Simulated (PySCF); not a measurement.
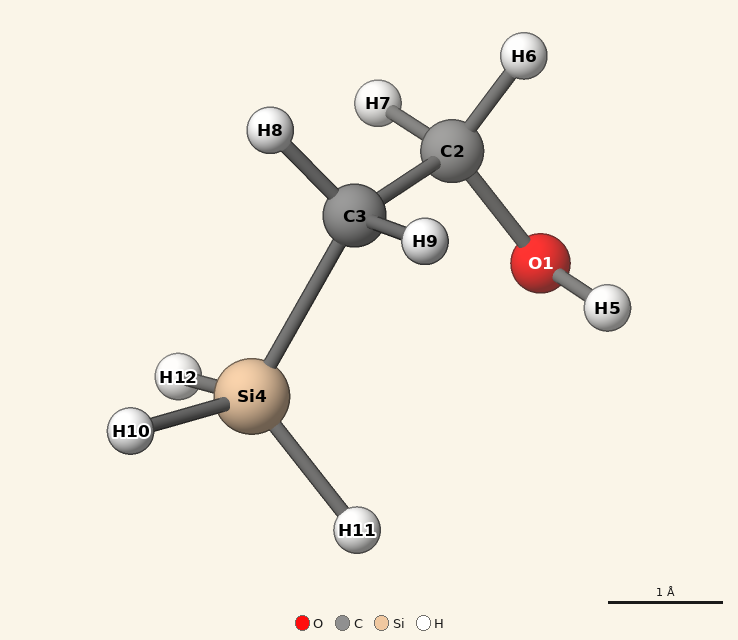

The view is orthographic, and the bar gives the scale. The computed structure is the end point of a PBE0-D3(BJ)/def2-SVP optimisation. No frequency run is at hand to confirm it as a minimum.

Write Cartesian coordinates in Å in the frame of the picture: x to the right, y up, z towards the viewer, origin at the mean of the atomic positions.

```xyz
12
C2H8OSi
O    1.47   0.03  -1.11
C    0.70   1.02  -0.47
C   -0.16   0.45   0.65
Si  -1.06  -1.14   0.14
H    2.06  -0.36  -0.45
H    1.33   1.85  -0.10
H    0.05   1.44  -1.25
H   -0.90   1.20   0.99
H    0.46   0.22   1.54
H   -2.12  -1.44   1.15
H   -0.13  -2.31   0.10
H   -1.70  -0.96  -1.19
```

The PBE0-D3(BJ)/def2-SVP geometry optimisation behind this (12 atoms in its input) took 14 s on one thread (processor not recorded).
